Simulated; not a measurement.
# ZnS: Seebeck coefficient of holes and electrons

ZnS (space group P6₃mc, No. 186); a = 3.778 Å and c = 6.201 Å. Bands from Quantum ESPRESSO (PBEsol, 18 × 18 × 8 k-points) were interpolated to a fine mesh. Transport follows from them with one relaxation time τ for all states and with bands that stay as they are when carriers are added. The cell was relaxed with the same functional.

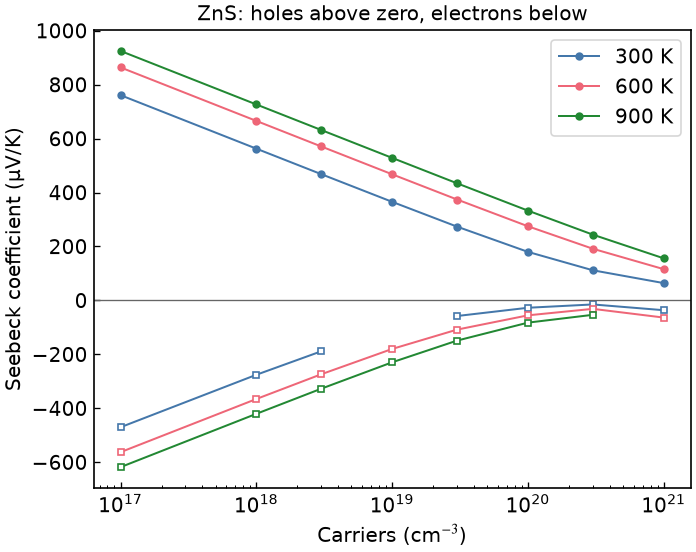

## Exercises

1. Which carriers give the larger |S| at 300 K and 10²⁰ cm⁻³?
2. What is S of holes at 10¹⁹ cm⁻³ and 300 K?
3. What does heating to 900 K do to it?
4. Why does |S| fall with doping?

## Answers

1. Holes: 180 µV/K against 27 µV/K.
2. About 365 µV/K.
3. |S| rises to 528 µV/K.
4. More carriers bring the Fermi level closer to the band of the holes or into it, so that each carries less energy relative to the Fermi level.

Points that the mesh of k-points doesn't resolve are missing. ZnS usually takes another structure.

Values given without a source come from calculations.

Wall times in the study that this comes from, which may hold more runs than are used here (Quantum ESPRESSO's pw.x, PBEsol, ZnS, 4 atoms, cutoff 45 Ry), all on 4 MPI ranks of Intel Xeon at 2.70GHz, shared host:

| run | k-mesh | dense mesh | runs | wall time |
| --- | --- | --- | --- | --- |
| SCF | 6×6×4 | – | 1 | 14 s |
| cell relaxation | 9×9×4 | – | 1 | 2.9 min |
| SCF | 9×9×4 | – | 1 | 24 s |
| states at fixed density | 18×18×8 | 18×18×8 | 1 | 48 s |
| bands at fixed density | – | – | 2 | 21 to 32 s each |

Each time is that of one step. Some steps read the files of earlier runs, which need not all be listed here.

[This study's Quantum ESPRESSO runs used version 7.5.]
